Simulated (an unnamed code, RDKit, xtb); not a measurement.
# C4H8OS: ranking a sample of isomers

Which of a sample of isomers of C4H8OS is the most stable in the gas at 298.15 K, and what are its properties? The sample is small against all isomers, and the most stable one of this formula need not be in it.

The funnel: GFN2-xTB relaxations, single points with a density functional, relaxations at B3LYP-D3(BJ)/def2-SVP, harmonic vibrations (at GFN2-xTB), and a last energy at a higher level. All values are calculated.

## (1) Drawing up candidates

Isomers were taken from a list of plausible structures; this is a sample, not all of them. That gives 14 candidates.

```
label                SMILES     spin
 c081              C1COCSC1  singlet
 c093         C=C[S@](=O)CC  singlet
 c165         CO[C@@H]1CCS1  singlet
 c220             CO/C=C/SC  singlet
 c225             CC(=O)CCS  singlet
 c246             COCC(C)=S  singlet
 c324   C[C@@H](S)[C@H]1CO1  singlet
 c327               CCSCC=O  singlet
 c480    C[C@@H]1CC[S@@]1=O  singlet
 c647             CCC(=S)OC  singlet
 c666             CCOC(C)=S  singlet
 c681         OCC[C@@H]1CS1  singlet
 c747  C[C@@H](S)[C@@H]1CO1  singlet
 c781       CC(=S)[C@H](C)O  singlet
```

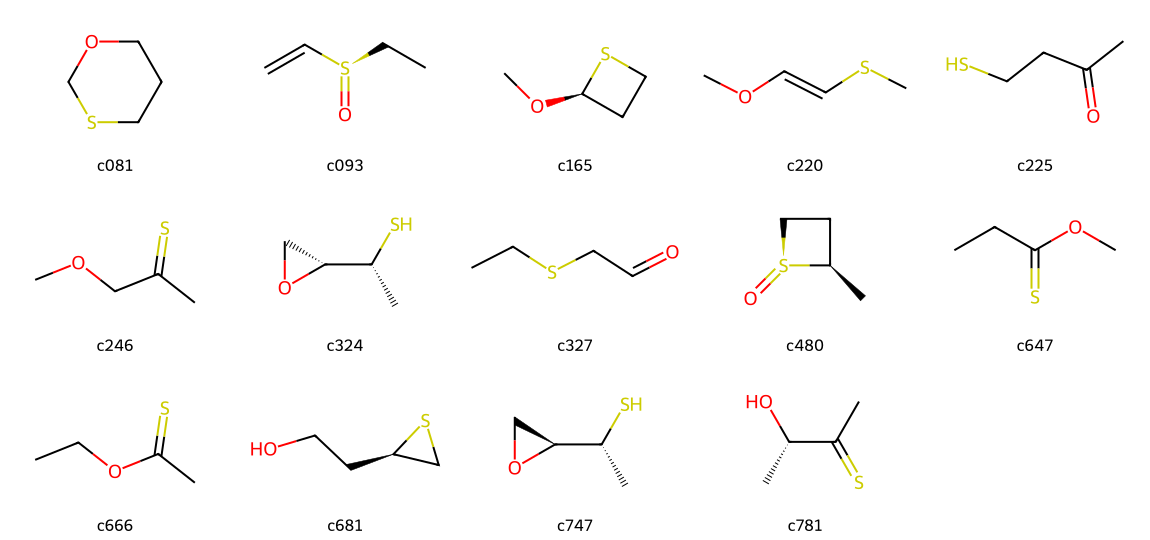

Structural formulas of the candidates.

Candidates are built by distance geometry, with a force field where one applies, in up to four conformers (letters a to d).

## (2) First filter: tight binding

All 40 starts are relaxed the same way. One of them, c327a (taken from a list of plausible isomers, embedded by distance geometry and MMFF94), in full:

File start.xyz:

```xyz
14
c327a
C     -1.126103    -0.059184     0.131549
C     -0.094746    -0.322015    -0.962807
C      2.124268    -0.136675     0.705291
C      2.631169     1.030955    -0.101414
O      2.272897     2.174722     0.052009
S      1.298686    -1.326830    -0.369513
H     -1.434738    -0.985917     0.580913
H     -0.729757     0.562489     0.947000
H     -2.045510     0.426810    -0.285705
H     -0.577706    -0.884322    -1.722823
H      0.247498     0.584420    -1.384524
H      1.426025     0.235520     1.459344
H      2.943821    -0.641754     1.180628
H      3.422385     0.760996    -0.795576
```

The run is started by

```bash
$ xtb start.xyz --gfn 2 --opt
```

The program printed, shortened:

```text
* xtb version 6.7.1
[...]
          :  # basis functions                  38          :
[...]
          :  # electrons                        36          :
[...]
          :  Hamiltonian                  GFN2-xTB          :
[...]
          :  net charge                          0          :
          :  unpaired electrons                  0          :
[...]
   *** convergence criteria satisfied after 12 iterations ***
[...]
   *** GEOMETRY OPTIMIZATION CONVERGED AFTER 26 ITERATIONS ***
[...]
   *** convergence criteria satisfied after 3 iterations ***
[...]
         ::                     SUMMARY                     ::
         :::::::::::::::::::::::::::::::::::::::::::::::::::::
         :: total energy             -19.923405419806 Eh    ::
         :: gradient norm              0.000687670393 Eh/a0 ::
         :: HOMO-LUMO gap              2.759486319223 eV    ::
         ::.................................................::
         :: SCC energy               -20.142067825189 Eh    ::
         :: -> isotropic ES            0.024954914731 Eh    ::
         :: -> anisotropic ES          0.001503652680 Eh    ::
         :: -> anisotropic XC          0.010858478512 Eh    ::
         :: -> dispersion             -0.009122102976 Eh    ::
         :: repulsion energy           0.218662405384 Eh    ::
         :: add. restraining           0.000000000000 Eh    ::
         :: total charge              -0.000000000000 e     ::
         :::::::::::::::::::::::::::::::::::::::::::::::::::::
[...]
        18        2.0000           -0.3761382             -10.2352 (HOMO)
        19                         -0.2747290              -7.4758 (LUMO)
[...]
     #   Z          covCN         q      C6AA      α(0)
     1   6 C        3.777    -0.103    22.491     6.757
     2   6 C        3.793    -0.006    20.698     6.479
     3   6 C        3.795    -0.036    21.219     6.559
     4   6 C        2.924     0.214    23.499     7.950
     5   8 O        0.856    -0.339    20.498     6.070
     6  16 S        2.132    -0.158   147.712    20.456
     7   1 H        0.925     0.051     2.310     2.377
     8   1 H        0.925     0.045     2.388     2.417
     9   1 H        0.925     0.047     2.351     2.398
    10   1 H        0.925     0.056     2.245     2.343
    11   1 H        0.925     0.063     2.159     2.298
    12   1 H        0.925     0.072     2.063     2.246
    13   1 H        0.925     0.070     2.087     2.259
    14   1 H        0.923     0.024     2.677     2.559
[...]
     #   Z sym  total        # sym  WBO       # sym  WBO       # sym  WBO
 ---------------------------------------------------------------------------
     1   6 C    3.994 --     2 C    1.028     7 H    0.986     8 H    0.984
                             9 H    0.978
     2   6 C    3.973 --     1 C    1.028     6 S    0.987    10 H    0.970
                            11 H    0.966
     3   6 C    3.980 --     4 C    1.019    12 H    0.968    13 H    0.965
                             6 S    0.945
     4   6 C    3.925 --     5 O    1.875     3 C    1.019    14 H    0.933
     5   8 O    2.086 --     4 C    1.875
     6  16 S    2.173 --     2 C    0.987     3 C    0.945
     7   1 H    0.997 --     1 C    0.986
     8   1 H    0.998 --     1 C    0.984
     9   1 H    0.998 --     1 C    0.978
    10   1 H    0.997 --     2 C    0.970
[...]
molecular dipole:
                 x           y           z       tot (Debye)
 q only:       -0.302      -0.529       0.383
   full:       -0.273      -0.333       0.489       1.656
molecular quadrupole (traceless):
[...]
          | TOTAL ENERGY              -19.923405419806 Eh   |
          | GRADIENT NORM               0.000687670393 Eh/α |
          | HOMO-LUMO GAP               2.759486319223 eV   |
           -------------------------------------------------
[...]
```

## (3) Distinct minima at GFN2-xTB

40 of the 40 relaxations converged. 40 distinct structures remain, the lowest 22 here:

```
label  start          SMILES after     spin  energy (kcal/mol)
c666b  drawn             CCOC(C)=S  singlet                0.0
c081a  drawn              C1COCSC1  singlet                1.1
c081b  drawn              C1COCSC1  singlet                1.7
c647b  drawn             CCC(=S)OC  singlet                1.9
c666a  drawn             CCOC(C)=S  singlet                5.5
c225c  drawn             CC(=O)CCS  singlet                5.8
c225b  drawn             CC(=O)CCS  singlet                6.7
c225d  drawn             CC(=O)CCS  singlet                7.2
c225a  drawn             CC(=O)CCS  singlet                7.5
c647a  drawn             CCC(=S)OC  singlet                8.3
c165a  drawn         CO[C@@H]1CCS1  singlet                9.4
c781b  drawn       CC(=S)[C@H](C)O  singlet               12.7
c480a  drawn    C[C@@H]1CC[S@@]1=O  singlet               13.1
c480b  drawn    C[C@@H]1CC[S@@]1=O  singlet               13.2
c781c  drawn       CC(=S)[C@H](C)O  singlet               13.7
c165b  drawn         CO[C@@H]1CCS1  singlet               13.7
c681b  drawn         OCC[C@@H]1CS1  singlet               14.4
c681d  drawn         OCC[C@@H]1CS1  singlet               14.8
c781a  drawn       CC(=S)[C@H](C)O  singlet               14.8
c681c  drawn         OCC[C@@H]1CS1  singlet               14.9
c747a  drawn  C[C@@H](S)[C@@H]1CO1  singlet               15.0
c681a  drawn         OCC[C@@H]1CS1  singlet               15.3
```

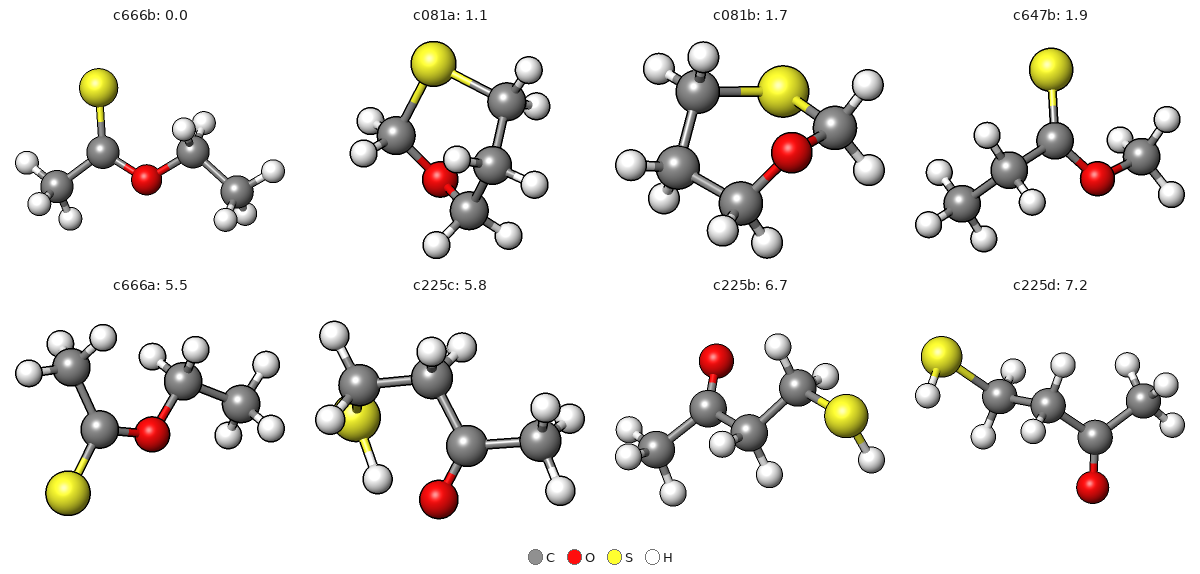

The 8 lowest minima that did not fall apart, with their GFN2-xTB energies in kcal/mol.

## (4) Screening with a density functional

A choice of the minima (the low ones first, few conformers of a pattern, up to a cap) and the lowest that fell apart get a single point at r2SCAN-D4/def2-SVP on the tight-binding geometry, and one at HF/STO-3G for comparison. The lowest singlets are also tried as triplets at the same geometry (label ending in t). Within 30 kcal/mol but not screened, among others: c225d, c225a, c781a, c681c, c747a, c681a, c327a, c327c, c324b, c324a and 10 more. The first, c666b:

File input.yaml:

```yaml
crystal:
  periodic: [false, false, false]
  atoms:
    - symbol: C
      position_ang: [-1.154050, -0.648244, -2.123006]
    - symbol: C
      position_ang: [-0.920786, 0.522112, -1.186362]
    - symbol: C
      position_ang: [-1.363515, 1.077455, 1.063659]
    - symbol: C
      position_ang: [-1.954934, 0.599756, 2.350189]
    - symbol: O
      position_ang: [-1.470173, 0.195215, 0.085292]
    - symbol: S
      position_ang: [-0.646398, 2.533940, 0.905222]
    - symbol: H
      position_ang: [-2.218303, -0.846615, -2.216940]
    - symbol: H
      position_ang: [-0.747856, -0.415933, -3.102703]
    - symbol: H
      position_ang: [-0.666601, -1.539688, -1.737735]
    - symbol: H
      position_ang: [-1.403954, 1.434451, -1.557180]
    - symbol: H
      position_ang: [0.148988, 0.733572, -1.067722]
    - symbol: H
      position_ang: [-1.251407, -0.073271, 2.841037]
    - symbol: H
      position_ang: [-2.872756, 0.047470, 2.159801]
    - symbol: H
      position_ang: [-2.146762, 1.442517, 3.006977]
basis:
  gaussian:
    orbitals: def2-SVP
hamiltonian:
  xc: {name: r2SCAN}
  dispersion: d4
scf:
  lower_state_search: off
```

The run is started by

```bash
$ dft run input.yaml --threads 2 --pin off --max-ram 4350MiB --events-out events.jsonl --progress --plain --runs-dir runs
```

The program printed, shortened:

```text
Warning: RAYON_NUM_THREADS=2 ignored (pool sized by the plan → 2); use --threads N
Functional definition: r2SCAN
  name "r2SCAN"
[...]
1444 factors; their error is unknown
[...]
mean field -17148.41737174 eV, -630.1927147965 hartree, gradient 5.9e-6 eV, S^2 0.000000; 0 other end points of the search recorded, 0 dependent functions left out
reference -17148.41738242 eV, -630.1927151891 hartree; 28, 28 occupied and 100, 100 virtual orbitals, 1444 factors
Total energy: -17148.49467559 eV, -630.1955556606 hartree
Checks for a lower state left out: stability, starts, cluster_reference, orbital_swaps, neighbouring_geometries, increment
```

Run time: 2.5 s. Hardware: 2 threads of Intel Xeon at 2.70GHz, shared host.

Relative energies in kcal/mol, each column from its lowest structure that stays in one piece:

```
 label              SMILES     spin  GFN2-xTB  HF/STO-3G  r2SCAN-D4/def2-SVP
 c225c           CC(=O)CCS  singlet       5.8       23.3                 0.0
 c225b           CC(=O)CCS  singlet       6.7       22.7                 1.7
 c666b           CCOC(C)=S  singlet       0.0       26.9                 2.1
 c647b           CCC(=S)OC  singlet       1.9       29.2                 5.1
 c666a           CCOC(C)=S  singlet       5.5       32.6                10.3
 c781b     CC(=S)[C@H](C)O  singlet      12.7       43.4                10.6
 c781c     CC(=S)[C@H](C)O  singlet      13.7       46.4                13.8
 c081b            C1COCSC1  singlet       1.7        0.3                13.8
 c081a            C1COCSC1  singlet       1.1        0.0                14.0
 c647a           CCC(=S)OC  singlet       8.3       36.7                14.8
 c681b       OCC[C@@H]1CS1  singlet      14.4       36.3                19.3
 c681d       OCC[C@@H]1CS1  singlet      14.8       36.3                19.9
 c165a       CO[C@@H]1CCS1  singlet       9.4       15.4                25.2
 c165b       CO[C@@H]1CCS1  singlet      13.7       15.1                29.6
 c480b  C[C@@H]1CC[S@@]1=O  singlet      13.2      115.9                42.0
 c480a  C[C@@H]1CC[S@@]1=O  singlet      13.1      116.9                42.4
c666bt           CCOC(C)=S  triplet         –          –                74.3
c225ct           CC(=O)CCS  triplet         –          –                87.6
```

Measured from c225c, GFN2-xTB misplaces c480a by 35 kcal/mol against r2SCAN-D4/def2-SVP, so minima dropped on its energies alone could hide the lowest isomer.

## (5) Refinement at B3LYP-D3(BJ)/def2-SVP

6 candidates are relaxed at B3LYP-D3(BJ)/def2-SVP (chosen among the lowest in one piece, one conformer a pattern). The first, c225c:

File input.yaml:

```yaml
crystal:
  periodic: [false, false, false]
  atoms:
    - symbol: C
      position_ang: [0.276025, 2.722291, -0.756023]
    - symbol: C
      position_ang: [-0.537768, 1.791928, 0.103015]
    - symbol: C
      position_ang: [-1.971771, 1.607951, -0.358303]
    - symbol: C
      position_ang: [-2.739234, 0.593370, 0.476305]
    - symbol: O
      position_ang: [-0.087598, 1.232006, 1.070202]
    - symbol: S
      position_ang: [-2.117756, -1.110702, 0.241865]
    - symbol: H
      position_ang: [1.248604, 2.893729, -0.302831]
    - symbol: H
      position_ang: [-0.241495, 3.669437, -0.889622]
    - symbol: H
      position_ang: [0.415290, 2.274119, -1.738154]
    - symbol: H
      position_ang: [-1.965516, 1.303538, -1.407544]
    - symbol: H
      position_ang: [-2.472100, 2.578665, -0.299366]
    - symbol: H
      position_ang: [-2.670324, 0.827779, 1.538128]
    - symbol: H
      position_ang: [-3.785897, 0.560089, 0.177106]
    - symbol: H
      position_ang: [-0.957335, -0.899625, 0.852130]
basis:
  gaussian:
    orbitals: def2-SVP
hamiltonian:
  xc: {name: B3LYP}
  dispersion: d3bj
scf:
  lower_state_search: off
relax:
  f_tol: 0.006
```

The run is started by

```bash
$ dft run input.yaml --threads 2 --pin off --max-ram 4350MiB --events-out events.jsonl --progress --plain --runs-dir runs
```

The program printed, shortened:

```text
Warning: RAYON_NUM_THREADS=2 ignored (pool sized by the plan → 2); use --threads N
[...]
Functional definition: B3LYP
  name "B3LYP"
[...]
1421 factors; integrals over basis functions are off by at most 4.4e-4 eV
[...]
mean field -17153.41553717 eV, -630.3763939882 hartree, gradient 8.2e-6 eV, S^2 0.000000; 0 other end points of the search recorded, 0 dependent functions left out
[...]
reference -17153.41578103 eV, -630.3764029501 hartree; 28, 28 occupied and 100, 100 virtual orbitals, 1421 factors
relax step   1: F+E_penalty+E_count = -17153.99022968 eV  Δ(F+E_penalty+E_count) = +0.000e0 eV  max|allowed force component| = 5.930e-1 eV/Å  Δτ_max = 0.0000 Å  (16 SCF iters, accepted)
[...]
relax step   4: F+E_penalty+E_count = -17154.04239837 eV  Δ(F+E_penalty+E_count) = -3.320e-4 eV  max|allowed force component| = 6.931e-2 eV/Å  Δτ_max = 0.0108 Å  (15 SCF iters, accepted)
[...]
Atom 5 at    -2.126245    -1.143010     0.164340 Å, force     0.001243     0.000849     0.001078 eV/Å
Atom 6 at     1.237434     2.975525    -0.266591 Å, force     0.000255     0.000364    -0.000025 eV/Å
Atom 7 at    -0.236435     3.623350    -1.086598 Å, force    -0.000242     0.000154     0.000056 eV/Å
Atom 8 at     0.540856     2.152437    -1.698001 Å, force     0.000010     0.000245     0.000228 eV/Å
Atom 9 at    -2.017830     1.415282    -1.398642 Å, force    -0.000177    -0.000224     0.000510 eV/Å
Atom 10 at    -2.502172     2.612741    -0.197650 Å, force    -0.000095    -0.000080     0.000428 eV/Å
Atom 11 at    -2.669181     0.769745     1.552042 Å, force     0.000519    -0.000219    -0.000318 eV/Å
Atom 12 at    -3.794155     0.544505     0.195437 Å, force    -0.000406     0.000779     0.000041 eV/Å
Atom 13 at    -0.956420    -0.985177     0.822937 Å, force     0.000939    -0.001179    -0.000233 eV/Å
Dipole moment:    -0.099090     0.523918    -0.335544 e Å
Checks for a lower state left out: stability, starts, cluster_reference, orbital_swaps, neighbouring_geometries, increment
```

Wall time 51 s (2 threads of Intel Xeon at 2.70GHz, shared host).

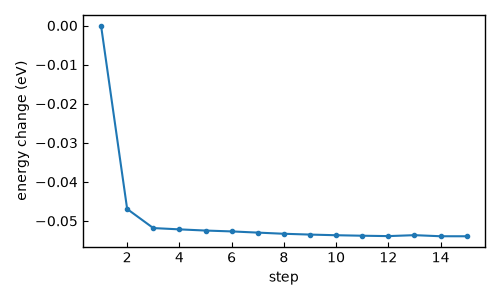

Energy along the run, all evaluated steps.

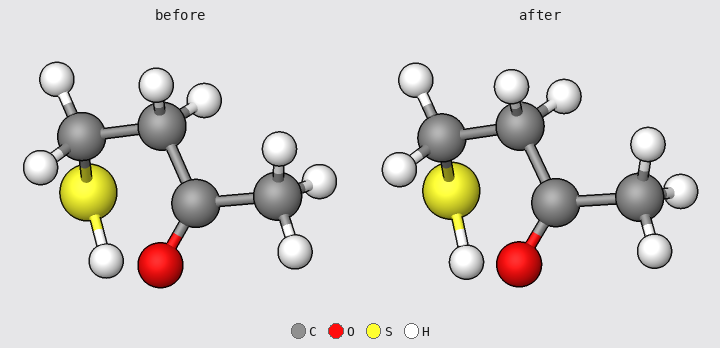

Before and after, at one scale.

After the run. Bond lengths: C1–C2 1.514 Å, C2–C3 1.523 Å, C3–C4 1.523 Å, C2–O5 1.212 Å, C4–S6 1.836 Å, C1–H7 1.098 Å, C1–H8 1.101 Å, C1–H9 1.104 Å, C3–H10 1.103 Å, C3–H11 1.108 Å, C4–H12 1.099 Å, C4–H13 1.100 Å, S6–H14 1.352 Å. Some angles: C1–C2–C3 116.3°, C1–C2–O5 121.9°, C3–C2–O5 121.8°, C2–C3–C4 113.9°, C3–C4–S6 114.0°, C2–C1–H7 110.0°, C2–C1–H8 111.5°, C2–C1–H9 108.8°, C2–C3–H10 109.0°, C2–C3–H11 106.5°.

## (6) After refinement

```
label     spin  r2SCAN-D4/def2-SVP (kcal/mol)  B3LYP-D3(BJ)/def2-SVP, relaxed (kcal/mol)     time
c225c  singlet                            0.0                                        0.0     51 s
c666b  singlet                            2.1                                        3.4     72 s
c647b  singlet                            5.1                                        6.1     53 s
c781b  singlet                           10.6                                       10.7  2.2 min
c081b  singlet                           13.8                                       14.9     35 s
c681b  singlet                           19.3                                       21.1     28 s
```

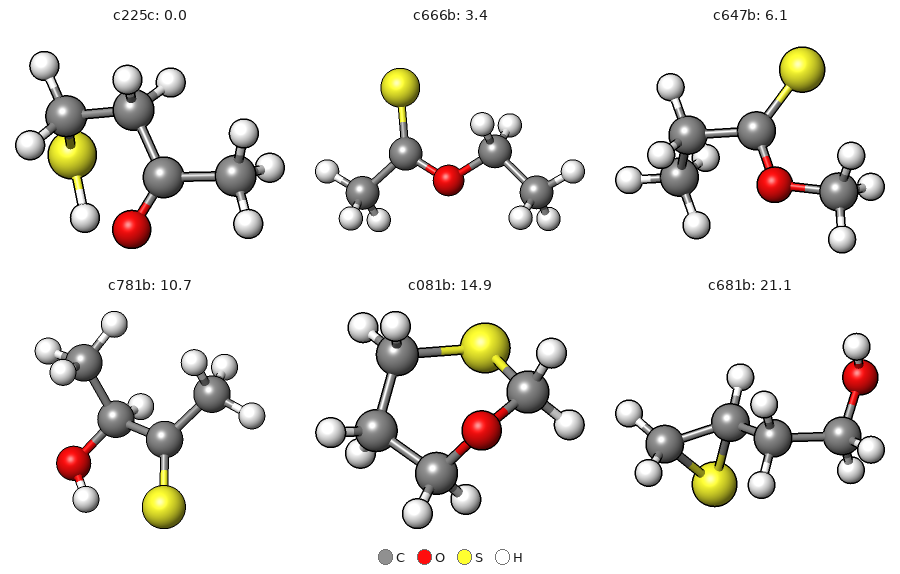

The relaxed structures, with energies at B3LYP-D3(BJ)/def2-SVP in kcal/mol.

## (7) Vibrations and thermal terms

The lowest few in one piece go on as finalists (c081b, c681b drop out). In this search the thermal terms come from GFN2-xTB at its own nearest minimum. The first, c225c:

File start.xyz:

```xyz
14
c225c
C      0.302192     2.713482    -0.778032
C     -0.550438     1.840072     0.117329
C     -1.995534     1.634868    -0.317603
C     -2.730770     0.562473     0.474606
O     -0.108177     1.328281     1.123333
S     -2.126245    -1.143010     0.164340
H      1.237434     2.975525    -0.266591
H     -0.236435     3.623350    -1.086598
H      0.540856     2.152437    -1.698001
H     -2.017830     1.415282    -1.398642
H     -2.502172     2.612741    -0.197650
H     -2.669181     0.769745     1.552042
H     -3.794155     0.544505     0.195437
H     -0.956420    -0.985177     0.822937
```

The run is started by

```bash
$ xtb start.xyz --gfn 2 --ohess tight
```

The program printed, shortened:

```text
* xtb version 6.7.1
[...]
          :  # basis functions                  38          :
[...]
          :  # electrons                        36          :
[...]
          :  Hamiltonian                  GFN2-xTB          :
[...]
          :  net charge                          0          :
          :  unpaired electrons                  0          :
[...]
   *** convergence criteria satisfied after 11 iterations ***
[...]
   *** GEOMETRY OPTIMIZATION CONVERGED AFTER 11 ITERATIONS ***
[...]
   *** convergence criteria satisfied after 3 iterations ***
[...]
         ::                     SUMMARY                     ::
         :::::::::::::::::::::::::::::::::::::::::::::::::::::
         :: total energy             -19.940483244204 Eh    ::
         :: gradient norm              0.000145936384 Eh/a0 ::
         :: HOMO-LUMO gap              2.850521800524 eV    ::
         ::.................................................::
         :: SCC energy               -20.157882492036 Eh    ::
         :: -> isotropic ES            0.030706615098 Eh    ::
         :: -> anisotropic ES          0.001104611574 Eh    ::
         :: -> anisotropic XC          0.009534868187 Eh    ::
         :: -> dispersion             -0.008714397697 Eh    ::
         :: repulsion energy           0.217399247831 Eh    ::
         :: add. restraining           0.000000000000 Eh    ::
         :: total charge              -0.000000000000 e     ::
         :::::::::::::::::::::::::::::::::::::::::::::::::::::
[...]
        18        2.0000           -0.3670898              -9.9890 (HOMO)
        19                         -0.2623352              -7.1385 (LUMO)
[...]
molecular dipole:
                 x           y           z       tot (Debye)
 q only:       -0.119       1.068      -0.663
   full:       -0.143       1.478      -0.688       4.161
molecular quadrupole (traceless):
[...]
          | TOTAL ENERGY              -19.940483244205 Eh   |
          | TOTAL ENTHALPY            -19.822142682776 Eh   |
          | TOTAL FREE ENERGY         -19.863649050990 Eh   |
          | GRADIENT NORM               0.000145915566 Eh/α |
[...]
```

## (8) Zero-point energy and free-energy terms

As xtb prints them, at 298.15 K, with its own treatment of low modes:

```
label           SMILES     spin  lowest mode (cm⁻¹)  zero-point (kcal/mol)  G − E (kcal/mol)
c225c        CC(=O)CCS  singlet                  45                   68.7              48.2
c666b        CCOC(C)=S  singlet                 19i                   70.7              50.0
c647b        CCC(=S)OC  singlet                  22                   71.1              50.8
c781b  CC(=S)[C@H](C)O  singlet                  36                   70.0              49.7
```

c666b keeps an imaginary mode, a small one that points to a nearly free motion; the harmonic terms are rough for it.

[end of part 1 of 2]
